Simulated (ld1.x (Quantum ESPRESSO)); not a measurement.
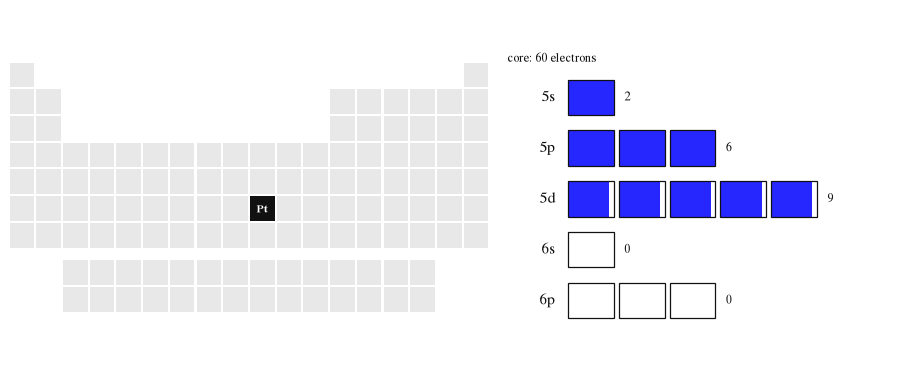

Left, the place of platinum in the periodic table; right, the valence shells of the reference configuration: a box for each of the 2l + 1 orbitals, shaded by the share of the shell that is filled, with the electron count at the right.

Pt: pseudopotential generation (part 1 of 2)

- system: platinum (Pt, Z = 78), core [Kr] 4d10 4f14, reference valence 5s2 5p6 5d9 6s0 6p0 (an ion of charge +1), valence charge 18.
- method: RRKJ potential, PBE, fully relativistic, made with ld1.x (Quantum ESPRESSO) 7.5

The input:
```
 &input
   title='Pt', zed=78., rel=2, dft='PBE', iswitch=3,
   config='[Xe] 4f14 5d9 6s0 6p0', rel_dist='average',
   nld=5, rlderiv=1.95, eminld=-10.0, emaxld=5.0, deld=0.04
 /
 &inputp
   pseudotype=2, tm=.false., rho0=0.005, lloc=2,
   nlcc=.true., rcore=0.75,
   file_pseudopw='Pt.UPF', file_wfcaegen='ae.wfc', file_wfcncgen='nc.wfc', file_beta='beta', file_chi='chi'
 /
3
5S  1  0   2.00   0.00  0.90  0.90  0.0
5P  2  1   6.00   0.00  1.55  1.55  0.0
5D  3  2   9.00   0.00  1.80  1.80  0.0
 &test
   configts(1)='5s2 5p6 5d9 6s0 6p0'
 /
```

Input of the test run:
```
 &input
   title='Pt', zed=78., rel=2, dft='PBE', iswitch=2,
   config='[Xe] 4f14 5d9 6s0 6p0', rel_dist='average'
 /
 &test
   file_pseudo='Pt.UPF', nconf=8,
   configts(1)='5s2 5p6 5d9 6s0 6p0',
   configts(2)='5s2 5p6 5d9 6s1 6p0',
   configts(3)='5s2 5p6 5d8 6s0 6p0',
   configts(4)='5s2 5p6 5d7 6s0 6p0',
   configts(5)='5s1 5p6 5d9 6s1 6p0',
   configts(6)='5s2 5p6 5d8 6s1 6p0',
   configts(7)='5s2 5p6 5d9.5 6s0.5 6p0',
   configts(8)='5s2 5p6 5d9 6s0 6p1'
 /
```

Launched with:
```bash
ld1.x < Pt.in > Pt.out
```

Output:
```
     Program LD1 v.7.5
     --------------------------- All-electron run ----------------------------

     Pt
     dirac relativistic calculation

     atomic number is 78.00
     dft =PBE   lsd =0 sic =0 latt =0  beta=0.20 tr2=1.0E-14
     Exchange-correlation= PBE
                           (   1   4   3   4   0   0   0)
     mesh =1277 r(mesh) =  98.81913 a.u. xmin = -7.00 dx = 0.01250
     1 Ry =  13.60569312 eV, c = 137.03599908

     n l j   nl                  e(Ry)          e(Ha)          e(eV)
     Spin orbit split results
     1 0 0.5 1S 1( 2.00)     -5756.6265     -2878.3133    -78322.8939
     2 0 0.5 2S 1( 2.00)     -1010.9676      -505.4838    -13754.9154
     2 1 0.5 2P 1( 2.00)      -968.8264      -484.4132    -13181.5541
     2 1 1.5 2P 1( 4.00)      -841.7295      -420.8647    -11452.3129
     3 0 0.5 3S 1( 2.00)      -237.9038      -118.9519     -3236.8462
     3 1 0.5 3P 1( 2.00)      -219.0221      -109.5111     -2979.9477
     3 1 1.5 3P 1( 4.00)      -191.0828       -95.5414     -2599.8143
     4 0 0.5 4S 1( 2.00)       -51.5924       -25.7962      -701.9504
     4 1 0.5 4P 1( 2.00)       -43.5865       -21.7932      -593.0239
     4 1 1.5 4P 1( 4.00)       -36.9329       -18.4665      -502.4983
     3 2 1.5 3D 1( 4.00)      -159.7083       -79.8541     -2172.9421
     3 2 2.5 3D 1( 6.00)      -153.6878       -76.8439     -2091.0285
     5 0 0.5 5S 1( 2.00)        -8.0700        -4.0350      -109.7985
     5 1 0.5 5P 1( 2.00)        -5.5229        -2.7615       -75.1431
     5 1 1.5 5P 1( 4.00)        -4.4286        -2.2143       -60.2536
     4 2 1.5 4D 1( 4.00)       -23.8386       -11.9193      -324.3412
     4 2 2.5 4D 1( 6.00)       -22.6016       -11.3008      -307.5100
     4 3 2.5 4F 1( 6.00)        -5.8789        -2.9395       -79.9868
     4 3 3.5 4F 1( 8.00)        -5.6251        -2.8126       -76.5336
     5 2 1.5 5D 1( 3.60)        -1.1136        -0.5568       -15.1511
     5 2 2.5 5D 1( 5.40)        -1.0128        -0.5064       -13.7802
     6 0 0.5 6S 1( 0.00)        -0.9473        -0.4737       -12.8890
     6 1 0.5 6P 1( 0.00)        -0.5415        -0.2708        -7.3678
     6 1 1.5 6P 1( 0.00)        -0.4719        -0.2359        -6.4200
     Averaged results
     1 0     1S 1( 2.00)     -5756.6265     -2878.3133    -78322.8939
     2 0     2S 1( 2.00)     -1010.9676      -505.4838    -13754.9154
     2 1     2P 1( 6.00)      -884.0951      -442.0476    -12028.7267
     3 0     3S 1( 2.00)      -237.9038      -118.9519     -3236.8462
     3 1     3P 1( 6.00)      -200.3959      -100.1980     -2726.5254
     4 0     4S 1( 2.00)       -51.5924       -25.7962      -701.9504
     4 1     4P 1( 6.00)       -39.1508       -19.5754      -532.6735
     3 2     3D 1(10.00)      -156.0960       -78.0480     -2123.7940
     5 0     5S 1( 2.00)        -8.0700        -4.0350      -109.7985
     5 1     5P 1( 6.00)        -4.7933        -2.3967       -65.2168
     4 2     4D 1(10.00)       -23.0964       -11.5482      -314.2425
     4 3     4F 1(14.00)        -5.7339        -2.8669       -78.0135
     5 2     5D 1( 9.00)        -1.0531        -0.5266       -14.3286
     6 0     6S 1( 0.00)        -0.9473        -0.4737       -12.8890
     6 1     6P 1( 0.00)        -0.4951        -0.2475        -6.7360

     final scf error:  6.4E-16 reached in  33 iterations

     Etot =  -36892.852916 Ry,  -18446.426458 Ha, -501952.835210 eV

     Ekin =   42226.743812 Ry,   21113.371906 Ha,  574524.117894 eV
     Encl =  -92736.133583 Ry,  -46368.066792 Ha,-1261739.374944 eV
     Eh   =   14330.586806 Ry,    7165.293403 Ha,  194977.566359 eV
     Exc  =    -714.049952 Ry,    -357.024976 Ha,   -9715.144518 eV

     normalization and overlap integrals

     s(1S/1S) =  1.000000  <r> =   0.0171  <r2> =    0.0004  r(max) =   0.0106
     s(2S/2S) =  1.000000  <r> =   0.0717  <r2> =    0.0061  r(max) =   0.0612
     s(2P/2P) =  1.000000  <r> =   0.0591  <r2> =    0.0044  r(max) =   0.0459
     s(2P/2P) =  1.000000  <r> =   0.0675  <r2> =    0.0055  r(max) =   0.0526
     s(3S/3S) =  1.000000  <r> =   0.1865  <r2> =    0.0399  r(max) =   0.1726
     s(3P/3P) =  1.000000  <r> =   0.1768  <r2> =    0.0365  r(max) =   0.1622
     s(3P/3P) =  1.000000  <r> =   0.1923  <r2> =    0.0429  r(max) =   0.1770
     s(4S/4S) =  1.000000  <r> =   0.4149  <r2> =    0.1945  r(max) =   0.3890
     s(4P/4P) =  1.000000  <r> =   0.4179  <r2> =    0.1989  r(max) =   0.3890
     s(4P/4P) =  1.000000  <r> =   0.4518  <r2> =    0.2321  r(max) =   0.4193
     s(3D/3D) =  1.000000  <r> =   0.1676  <r2> =    0.0330  r(max) =   0.1378
     s(3D/3D) =  1.000000  <r> =   0.1723  <r2> =    0.0347  r(max) =   0.1413
     s(5S/5S) =  1.000000  <r> =   0.9539  <r2> =    1.0219  r(max) =   0.8657
     s(5P/5P) =  1.000000  <r> =   1.0358  <r2> =    1.2142  r(max) =   0.9215
     s(5P/5P) =  1.000000  <r> =   1.1363  <r2> =    1.4632  r(max) =   1.0058
     s(4D/4D) =  1.000000  <r> =   0.4617  <r2> =    0.2467  r(max) =   0.4141
     s(4D/4D) =  1.000000  <r> =   0.4729  <r2> =    0.2586  r(max) =   0.4246
     s(4F/4F) =  1.000000  <r> =   0.5126  <r2> =    0.3203  r(max) =   0.3842
     s(4F/4F) =  1.000000  <r> =   0.5200  <r2> =    0.3297  r(max) =   0.3890
     s(5D/5D) =  1.000000  <r> =   1.6054  <r2> =    3.0719  r(max) =   1.2439
     s(5D/5D) =  1.000000  <r> =   1.6770  <r2> =    3.3640  r(max) =   1.2754
     s(6S/6S) =  1.000000  <r> =   2.7093  <r2> =    8.3249  r(max) =   2.2951
     s(6P/6P) =  1.000000  <r> =   3.4622  <r2> =   13.7097  r(max) =   2.8742
     s(6P/6P) =  1.000000  <r> =   3.8221  <r2> =   16.6509  r(max) =   3.2165

     ------------------------ End of All-electron run ------------------------

     --------------------- Generating NC pseudopotential ---------------------

      Generating local pot.: lloc=2, j= 1.50, matching radius rcloc =   1.8000

      Generating local pot.: lloc=2, j= 2.50, matching radius rcloc =   1.8000

      Computing core charge for nlcc:

       r > 0.75 : true rho core
       r < 0.75 : rho core = a sin(br)/r    a=  50.86  b=   3.54

      Integrated core pseudo-charge :  14.43

     Fully relativistic calculation: |psi|^2

     Wfc 5S LC norm =  0.99944988 SC norm =  0.00054985 missing  0.00000026

     Wfc 5P LC norm =  0.99953388 SC norm =  0.00046585 missing  0.00000028

     Wfc 5P LC norm =  0.99960719 SC norm =  0.00039119 missing  0.00000163

      Wfc   5S  rcut= 0.899  Estimated cut-off energy=       56.06 Ry
      Using 4 Bessel functions for this wfc, rho(0) = 0.005
      This function has    0 nodes for 0 < r <    0.899

      Wfc   5P  rcut= 1.558  Estimated cut-off energy=       75.91 Ry
      This function has    0 nodes for 0 < r <    1.558

      Wfc   5P  rcut= 1.558  Estimated cut-off energy=       75.15 Ry
      This function has    0 nodes for 0 < r <    1.558

     ------------------- End of pseudopotential generation -------------------

     --------------------------- All-electron run ----------------------------

     Pt
     dirac relativistic calculation

     atomic number is 78.00
     dft =PBE   lsd =0 sic =0 latt =0  beta=0.20 tr2=1.0E-14
     Exchange-correlation= PBE
                           (   1   4   3   4   0   0   0)
     mesh =1277 r(mesh) =  98.81913 a.u. xmin = -7.00 dx = 0.01250
     1 Ry =  13.60569312 eV, c = 137.03599908

     n l j   nl                  e(Ry)          e(Ha)          e(eV)
     Spin orbit split results
     1 0 0.5 1S 1( 2.00)     -5756.6265     -2878.3133    -78322.8939
     2 0 0.5 2S 1( 2.00)     -1010.9676      -505.4838    -13754.9154
     2 1 0.5 2P 1( 2.00)      -968.8264      -484.4132    -13181.5541
     2 1 1.5 2P 1( 4.00)      -841.7295      -420.8647    -11452.3129
     3 0 0.5 3S 1( 2.00)      -237.9038      -118.9519     -3236.8462
     3 1 0.5 3P 1( 2.00)      -219.0221      -109.5111     -2979.9477
     3 1 1.5 3P 1( 4.00)      -191.0828       -95.5414     -2599.8143
     4 0 0.5 4S 1( 2.00)       -51.5924       -25.7962      -701.9504
     4 1 0.5 4P 1( 2.00)       -43.5865       -21.7932      -593.0239
     4 1 1.5 4P 1( 4.00)       -36.9329       -18.4665      -502.4983
     3 2 1.5 3D 1( 4.00)      -159.7083       -79.8541     -2172.9421
     3 2 2.5 3D 1( 6.00)      -153.6878       -76.8439     -2091.0285
     5 0 0.5 5S 1( 2.00)        -8.0700        -4.0350      -109.7985
     5 1 0.5 5P 1( 2.00)        -5.5229        -2.7615       -75.1431
     5 1 1.5 5P 1( 4.00)        -4.4286        -2.2143       -60.2536
     4 2 1.5 4D 1( 4.00)       -23.8386       -11.9193      -324.3412
     4 2 2.5 4D 1( 6.00)       -22.6016       -11.3008      -307.5100
     4 3 2.5 4F 1( 6.00)        -5.8789        -2.9395       -79.9868
     4 3 3.5 4F 1( 8.00)        -5.6251        -2.8126       -76.5336
     5 2 1.5 5D 1( 3.60)        -1.1136        -0.5568       -15.1511
     5 2 2.5 5D 1( 5.40)        -1.0128        -0.5064       -13.7802
     6 0 0.5 6S 1( 0.00)        -0.9473        -0.4737       -12.8890
     6 1 0.5 6P 1( 0.00)        -0.5415        -0.2708        -7.3678
     6 1 1.5 6P 1( 0.00)        -0.4719        -0.2359        -6.4200
     Averaged results
     1 0     1S 1( 2.00)     -5756.6265     -2878.3133    -78322.8939
     2 0     2S 1( 2.00)     -1010.9676      -505.4838    -13754.9154
     2 1     2P 1( 6.00)      -884.0951      -442.0476    -12028.7267
     3 0     3S 1( 2.00)      -237.9038      -118.9519     -3236.8462
     3 1     3P 1( 6.00)      -200.3959      -100.1980     -2726.5254
     4 0     4S 1( 2.00)       -51.5924       -25.7962      -701.9504
     4 1     4P 1( 6.00)       -39.1508       -19.5754      -532.6735
     3 2     3D 1(10.00)      -156.0960       -78.0480     -2123.7940
     5 0     5S 1( 2.00)        -8.0700        -4.0350      -109.7985
     5 1     5P 1( 6.00)        -4.7933        -2.3967       -65.2168
     4 2     4D 1(10.00)       -23.0964       -11.5482      -314.2425
     4 3     4F 1(14.00)        -5.7339        -2.8669       -78.0135
     5 2     5D 1( 9.00)        -1.0531        -0.5266       -14.3286
     6 0     6S 1( 0.00)        -0.9473        -0.4737       -12.8890
     6 1     6P 1( 0.00)        -0.4951        -0.2475        -6.7360

     final scf error:  6.4E-16 reached in  33 iterations

     Etot =  -36892.852916 Ry,  -18446.426458 Ha, -501952.835210 eV

     Ekin =   42226.743812 Ry,   21113.371906 Ha,  574524.117894 eV
     Encl =  -92736.133583 Ry,  -46368.066792 Ha,-1261739.374944 eV
     Eh   =   14330.586806 Ry,    7165.293403 Ha,  194977.566359 eV
     Exc  =    -714.049952 Ry,    -357.024976 Ha,   -9715.144518 eV

     normalization and overlap integrals

     s(1S/1S) =  1.000000  <r> =   0.0171  <r2> =    0.0004  r(max) =   0.0106
     s(2S/2S) =  1.000000  <r> =   0.0717  <r2> =    0.0061  r(max) =   0.0612
     s(2P/2P) =  1.000000  <r> =   0.0591  <r2> =    0.0044  r(max) =   0.0459
     s(2P/2P) =  1.000000  <r> =   0.0675  <r2> =    0.0055  r(max) =   0.0526
     s(3S/3S) =  1.000000  <r> =   0.1865  <r2> =    0.0399  r(max) =   0.1726
     s(3P/3P) =  1.000000  <r> =   0.1768  <r2> =    0.0365  r(max) =   0.1622
     s(3P/3P) =  1.000000  <r> =   0.1923  <r2> =    0.0429  r(max) =   0.1770
     s(4S/4S) =  1.000000  <r> =   0.4149  <r2> =    0.1945  r(max) =   0.3890
     s(4P/4P) =  1.000000  <r> =   0.4179  <r2> =    0.1989  r(max) =   0.3890
     s(4P/4P) =  1.000000  <r> =   0.4518  <r2> =    0.2321  r(max) =   0.4193
     s(3D/3D) =  1.000000  <r> =   0.1676  <r2> =    0.0330  r(max) =   0.1378
     s(3D/3D) =  1.000000  <r> =   0.1723  <r2> =    0.0347  r(max) =   0.1413
     s(5S/5S) =  1.000000  <r> =   0.9539  <r2> =    1.0219  r(max) =   0.8657
     s(5P/5P) =  1.000000  <r> =   1.0358  <r2> =    1.2142  r(max) =   0.9215
     s(5P/5P) =  1.000000  <r> =   1.1363  <r2> =    1.4632  r(max) =   1.0058
     s(4D/4D) =  1.000000  <r> =   0.4617  <r2> =    0.2467  r(max) =   0.4141
     s(4D/4D) =  1.000000  <r> =   0.4729  <r2> =    0.2586  r(max) =   0.4246
     s(4F/4F) =  1.000000  <r> =   0.5126  <r2> =    0.3203  r(max) =   0.3842
     s(4F/4F) =  1.000000  <r> =   0.5200  <r2> =    0.3297  r(max) =   0.3890
     s(5D/5D) =  1.000000  <r> =   1.6054  <r2> =    3.0719  r(max) =   1.2439
     s(5D/5D) =  1.000000  <r> =   1.6770  <r2> =    3.3640  r(max) =   1.2754
     s(6S/6S) =  1.000000  <r> =   2.7093  <r2> =    8.3249  r(max) =   2.2951
     s(6P/6P) =  1.000000  <r> =   3.4622  <r2> =   13.7097  r(max) =   2.8742
     s(6P/6P) =  1.000000  <r> =   3.8221  <r2> =   16.6509  r(max) =   3.2165

     ------------------------ End of All-electron run ------------------------

     Computing logarithmic derivative in   1.93878

       Warning: n=2, l=0 expected 1 nodes, found 2
       Setting wfc to zero for this iteration
       (This warning will only be printed once per wavefunction)

     Computing logarithmic derivative in   1.93878
     Computing the partial wave expansion
     R is outside the sphere for l=    0 j= 0.50
     R is outside the sphere for l=    1 j= 0.50
     R is outside the sphere for l=    1 j= 1.50
       no projector for channel:   2
       no projector for channel:   2

     ---------------------- Testing the pseudopotential ----------------------

     Pt
     dirac relativistic calculation

     atomic number is 78.00   valence charge is 18.00
     dft =PBE   lsd =0 sic =0 latt =0  beta=0.20 tr2=1.0E-14
     mesh =1277 r(mesh) =  98.81913 xmin = -7.00 dx = 0.01250

     n l  j  nl             e AE (Ry)       e PS (Ry)    De AE-PS (Ry)
     1 0 0.5 5S   1( 2.00)       -8.07004       -8.07004       -0.00000
     2 1 0.5 5P   1( 2.00)       -5.52292       -5.52291       -0.00000
     2 1 1.5 5P   1( 4.00)       -4.42856       -4.42856       -0.00000
     3 2 1.5 5D   1( 3.60)       -1.11359       -1.05157       -0.06202  !
     3 2 2.5 5D   1( 5.40)       -1.01283       -1.05157        0.03874  !
     2 0 0.5 6S   1( 0.00)       -0.94733       -0.94733        0.00000
     3 1 0.5 6P   1( 0.00)       -0.54153       -0.56299        0.02146  !
     3 1 1.5 6P   1( 0.00)       -0.47186       -0.47038       -0.00148

     eps = 1.1E-15  iter = 16

     Etot =  -36892.852916 Ry,  -18446.426458 Ha, -501952.835210 eV
     Etotps =  -281.630868 Ry,    -140.815434 Ha,   -3831.783165 eV

     Ekin =      77.487262 Ry,      38.743631 Ha,    1054.267907 eV
     Encl =    -480.178075 Ry,    -240.089038 Ha,   -6533.155539 eV
     Ehrt =     192.116587 Ry,      96.058294 Ha,    2613.879327 eV
     Ecxc =     -68.987384 Ry,     -34.493692 Ha,    -938.621175 eV
     (Ecc =     -40.386457 Ry,     -20.193228 Ha,    -549.485735 eV)
     Epseu=      -2.069258 Ry,      -1.034629 Ha,     -28.153685 eV

     ---------------------- End of pseudopotential test ----------------------
```

Output of the test run (extracts):
```
     ---------------------- Testing the pseudopotential ----------------------

     Pt
     dirac relativistic calculation

     atomic number is 78.00   valence charge is 18.00
     dft =PBE   lsd =0 sic =0 latt =0  beta=0.20 tr2=1.0E-14
     mesh =1277 r(mesh) =  98.81913 xmin = -7.00 dx = 0.01250

     n l  j  nl             e AE (Ry)       e PS (Ry)    De AE-PS (Ry)
     1 0 0.5 5S   1( 2.00)       -8.07004       -8.07004       -0.00000
     2 1 0.5 5P   1( 2.00)       -5.52292       -5.52291       -0.00000
     2 1 1.5 5P   1( 4.00)       -4.42856       -4.42856       -0.00000
     3 2 1.5 5D   1( 3.60)       -1.11359       -1.05157       -0.06202  !
     3 2 2.5 5D   1( 5.40)       -1.01283       -1.05157        0.03874  !
     2 0 0.5 6S   1( 0.00)       -0.94733       -0.94733        0.00000
     3 1 0.5 6P   1( 0.00)       -0.54153       -0.56299        0.02146  !
     3 1 1.5 6P   1( 0.00)       -0.47186       -0.47038       -0.00148

     eps = 5.6E-15  iter = 15

     Etot =  -36892.852916 Ry,  -18446.426458 Ha, -501952.835210 eV
     Etotps =  -281.630865 Ry,    -140.815433 Ha,   -3831.783129 eV

     Ekin =      77.487265 Ry,      38.743633 Ha,    1054.267949 eV
     Encl =    -480.178076 Ry,    -240.089038 Ha,   -6533.155549 eV
     Ehrt =     192.116587 Ry,      96.058294 Ha,    2613.879332 eV
     Ecxc =     -68.987384 Ry,     -34.493692 Ha,    -938.621176 eV
     (Ecc =     -40.386457 Ry,     -20.193228 Ha,    -549.485735 eV)
     Epseu=      -2.069258 Ry,      -1.034629 Ha,     -28.153685 eV

     ---------------------- End of pseudopotential test ----------------------

     ---------------------- Testing the pseudopotential ----------------------

     Pt
     dirac relativistic calculation

     atomic number is 78.00   valence charge is 18.00
     dft =PBE   lsd =0 sic =0 latt =0  beta=0.20 tr2=1.0E-14
     mesh =1277 r(mesh) =  98.81913 xmin = -7.00 dx = 0.01250

     n l  j  nl             e AE (Ry)       e PS (Ry)    De AE-PS (Ry)
     1 0 0.5 5S   1( 2.00)       -7.46584       -8.07004        0.60419  !
     2 1 0.5 5P   1( 2.00)       -4.91658       -5.52291        0.60634  !
     2 1 1.5 5P   1( 4.00)       -3.81987       -4.42856        0.60869  !
     3 2 1.5 5D   1( 3.60)       -0.51273       -1.05157        0.53884  !
     3 2 2.5 5D   1( 5.40)       -0.41513       -1.05157        0.63644  !
     2 0 0.5 6S   1( 1.00)       -0.41712       -0.41712        0.00000
     3 1 0.5 6P   1( 0.00)       -0.08921       -0.06845       -0.02075  !
     3 1 1.5 6P   1( 0.00)       -0.05396       -0.05418        0.00022

     eps = 2.7E-15  iter = 25

     Etot =  -36893.529861 Ry,  -18446.764931 Ha, -501962.045516 eV
     Etotps =  -282.047984 Ry,    -141.023992 Ha,   -3837.458319 eV
     dEtot_ae =      -0.676945 Ry
     dEtot_ps =      -0.417119 Ry,   Delta E=      -0.259826 Ry

     Ekin =      77.070146 Ry,      38.535073 Ha,    1048.592761 eV
     Encl =    -480.178077 Ry,    -240.089038 Ha,   -6533.155559 eV
     Ehrt =     192.116588 Ry,      96.058294 Ha,    2613.879340 eV
     Ecxc =     -68.987384 Ry,     -34.493692 Ha,    -938.621177 eV
     (Ecc =     -40.386457 Ry,     -20.193228 Ha,    -549.485735 eV)
     Epseu=      -2.069258 Ry,      -1.034629 Ha,     -28.153685 eV

     ---------------------- End of pseudopotential test ----------------------

     ---------------------- Testing the pseudopotential ----------------------

     Pt
     dirac relativistic calculation

     atomic number is 78.00   valence charge is 18.00
     dft =PBE   lsd =0 sic =0 latt =0  beta=0.20 tr2=1.0E-14
     mesh =1277 r(mesh) =  98.81913 xmin = -7.00 dx = 0.01250

     n l  j  nl             e AE (Ry)       e PS (Ry)    De AE-PS (Ry)
     1 0 0.5 5S   1( 2.00)       -9.00286       -9.00273       -0.00014
     2 1 0.5 5P   1( 2.00)       -6.44912       -6.44896       -0.00016
     2 1 1.5 5P   1( 4.00)       -5.34558       -5.34567        0.00009
     3 2 1.5 5D   1( 3.20)       -1.96845       -1.90096       -0.06748  !
     3 2 2.5 5D   1( 4.80)       -1.85787       -1.90096        0.04309  !
     2 0 0.5 6S   1( 0.00)       -1.62654       -1.62654        0.00000
     3 1 0.5 6P   1( 0.00)       -1.13454       -1.17150        0.03696  !
     3 1 1.5 6P   1( 0.00)       -1.02595       -1.02327       -0.00268

     eps = 6.7E-15  iter = 27

     Etot =  -36891.384325 Ry,  -18445.692162 Ha, -501932.854004 eV
     Etotps =  -280.163589 Ry,    -140.081794 Ha,   -3811.819814 eV
     dEtot_ae =       1.468592 Ry
     dEtot_ps =       1.467277 Ry,   Delta E=       0.001315 Ry

     Ekin =      76.000024 Ry,      38.000012 Ha,    1034.033001 eV
     Encl =    -463.211420 Ry,    -231.605710 Ha,   -6302.312432 eV
     Ehrt =     177.252575 Ry,      88.626288 Ha,    2411.644146 eV
     Ecxc =     -68.144410 Ry,     -34.072205 Ha,    -927.151935 eV
     (Ecc =     -40.386457 Ry,     -20.193228 Ha,    -549.485735 eV)
     Epseu=      -2.060358 Ry,      -1.030179 Ha,     -28.032593 eV

     ---------------------- End of pseudopotential test ----------------------
```

(Continued in part 2.) Outcome of the run: generated, with a ghost state; no spin-orbit splitting in 5d; the pseudo-atom misses its reference levels by up to 0.84 eV (5d); ld1.x warns of wrong node counts.

Timing: the calculation behind this took 3 s (wall time) on one thread (processor not recorded).
